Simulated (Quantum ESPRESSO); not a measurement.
# puckered SnTe, 1 layer: electron bands

Puckered SnTe, 1 layer, with a = 4.518 Å and b = 4.516 Å in the plane. These bands were taken from a PBE calculation by Quantum ESPRESSO. Dots are the computed points. Zero is the top of the valence band.

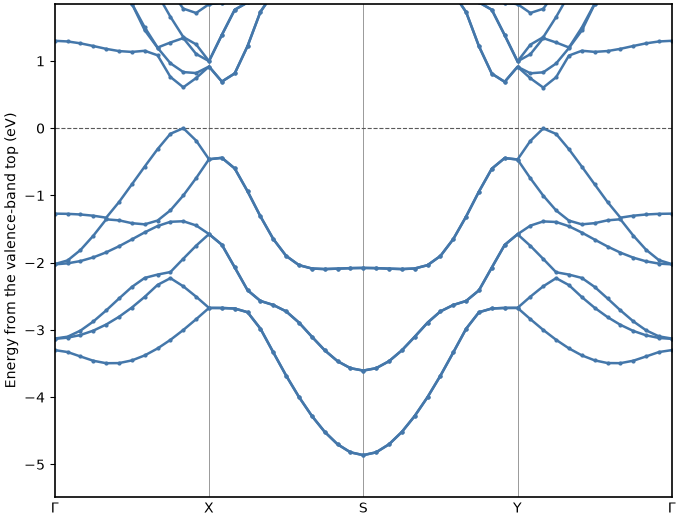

Along this path the valence-band top lies between X and Γ (about 17 % of the way from X) and the conduction-band bottom between Y and Γ (about 17 % of the way from Y). The gap is 0.60 eV, only 4 meV less than the smallest vertical one. Another maximum, between Y and Γ (about 17 % of the way from Y), lies only 4 meV lower. Another minimum, between X and Γ (about 17 % of the way from X), lies only 4 meV higher. The top valence bands (6 of them) reach down to −4.9 eV. Spin–orbit coupling is left out.

```
point  highest filled (eV)  lowest empty (eV)  difference (eV)
    Γ                −1.27               1.30             2.57
    X                −0.46               0.92             1.38
    S                −2.08               2.56             4.64
    Y                −0.47               0.91             1.38
```

Some of these levels lie outside the frame of the plot.

Wall times in the study that this comes from, which may hold more runs than are used here (Quantum ESPRESSO's pw.x, PBE, SnTe, 4 atoms, cutoff 40 Ry), all on 8 MPI ranks of Arm Neoverse V1, shared host:

| run | k-mesh | wall time |
| --- | --- | --- |
| SCF | 8×8×1 | 30 s |
| bands at fixed density | – | 42 s |

Each time is that of one step. Some steps read the files of earlier runs, which need not all be listed here.

[This study's Quantum ESPRESSO runs used version 7.5.]
